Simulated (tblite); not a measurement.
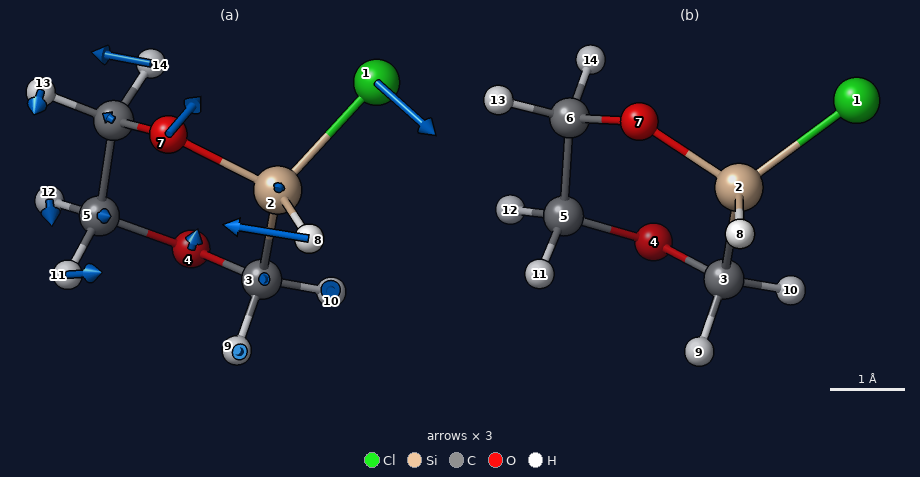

The structure of C3H7ClO2Si before (left) and after (right) a relaxation, at one scale. The blue arrows give the displacements, 3 times their true length.

The picture is a ball-and-stick view, seen at a tilt.

Computed with GFN2-xTB geometry optimisation, gas phase in tblite 0.8.0. 

> Describe what moved and what it gained.

Over 74 geometry steps the energy falls by 0.275 eV. The atom that moves furthest after the best rigid fit is Cl1 (0.41 Å). By element the largest moves are Cl 0.41 Å, H 0.40 Å, O 0.31 Å, C 0.08 Å, Si 0.05 Å. Some distances before and after: Si2–O7 1.675 → 1.622 Å, Si2–H8 1.502 → 1.454 Å, O4–C5 1.447 → 1.402 Å, C6–O7 1.445 → 1.406 Å. Bond angles that change, for instance: Si2–O7–C6 115.3° → 125.3°, O7–Si2–H8 111.2° → 104.2°, Si2–C3–O4 115.2° → 109.4°. Among other motions, torsion angles change about Si2–O7 by about 20°, C6–O7 by about 20°.

Cost: the GFN2-xTB geometry optimisation behind this (14 atoms in its input) needed 0.49 s (wall time) on one thread of Intel Xeon 6975P-C, with a peak memory of 0.18 GiB. The host was shared, so the time is rough.
